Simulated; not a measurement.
Run report: Li2, single-point calculation

- system: Li2
- method: SVWN5/pcseg-1, RKS

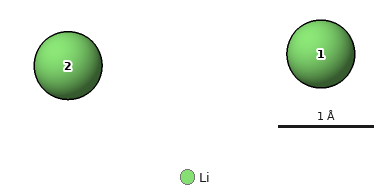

*The input geometry (ball-and-stick view, seen at an oblique angle; atoms are numbered from 1 in the order of the input).*

Input file
```yaml
crystal:
  periodic: [false, false, false]
  atoms:
    - {symbol: Li, position_ang: [3.337640, -3.671260, 1.253260]}
    - {symbol: Li, position_ang: [0.674740, -3.808960, 1.067760]}
basis:
  gaussian:
    orbitals: pcseg-1.json
    ghost_atoms: [{symbol: B, position_ang: [-0.236600, -0.338080, 0.082980]}, {symbol: O, position_ang: [0.403500, 0.816520, 0.354180]}, {symbol: H, position_ang: [-0.830300, -0.850780, 0.986080]}, {symbol: H, position_ang: [-0.200600, -0.814180, -1.019820]}, {symbol: H, position_ang: [0.864000, 1.186520, -0.403420]}]
hamiltonian:
  xc: {name: SVWN5}
```

Launched with:
```bash
dft run run.yaml --threads 1 --pin off --max-ram 2610MiB --events-out events.jsonl --progress --plain --runs-dir runs
```

Output
```
Functional definition: SVWN5
  name "SVWN5"
  exchange = slater_x
  correlation = vwn5_c
560 factors; their error is unknown
mean field evaluation 1: about -400.0984 eV, gradient 4.6e0 eV
mean field evaluation 2: about -400.2399 eV, gradient 3.4e0 eV
mean field evaluation 4: about -400.4284 eV, gradient 1.1e-1 eV
mean field evaluation 8: about -400.4164 eV, gradient 7.3e-3 eV
mean field -400.41635875 eV, -14.7150297721 hartree, gradient 4.6e-5 eV, S^2 0.000000; 0 other end points of the search recorded, 0 dependent functions left out
reference -400.41641408 eV, -14.7150318055 hartree; 3, 3 occupied and 58, 58 virtual orbitals, 560 factors
Total energy: -400.41641408 eV, -14.7150318055 hartree
```

Results in brief

- outcome: converged
- total energy: −14.715032 hartree
- basis functions: 61
- SCF solution under orbital rotations: stable
- hardware: 1 thread of Intel Xeon @ 2.50GHz (Skylake/Cascade Lake), 189 GiB of memory available, shared host
- wall time: 1 s
- peak memory: 0.094 GiB
